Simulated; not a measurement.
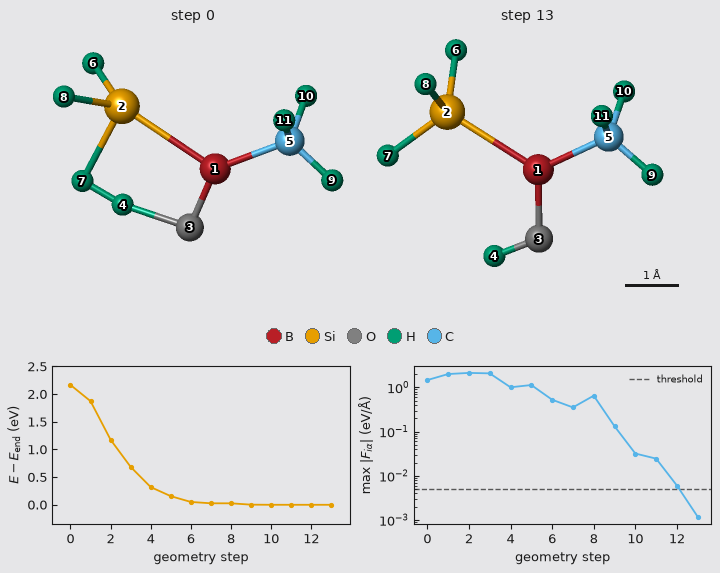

First and last geometry of a relaxation of CH7BOSi (started from a transition state, displaced along its imaginary mode), with the history of the run. The picture is a ball-and-stick view, seen at a tilt.

Computed with RKS PBE0-D4/def2-TZVP. (force threshold 0.005 eV/Å; at most 200 steps)

**Did the run converge, and what did it change?**

It converged. Over 13 geometry steps the energy falls by 2.167 eV. The largest force component goes from 1.5 to 0.0012 eV/Å. H4 moves most after the best rigid fit: 1.21 Å. Largest moves by element: H 1.21 Å, O 0.36 Å, C 0.30 Å, B 0.22 Å, Si 0.21 Å. Near-neighbour distances that change, for instance: H4–H7 0.887 → 2.775 Å, Si2–H4 1.941 → 2.921 Å, O3–H4 1.363 → 0.961 Å, Si2–H7 1.708 → 1.495 Å. Bond angles that change, for instance: B1–Si2–H7 85.7° → 111.4°, Si2–B1–O3 98.6° → 120.3°, O3–B1–C5 136.7° → 117.7°. The run took roughly 120 core-seconds on a shared host.
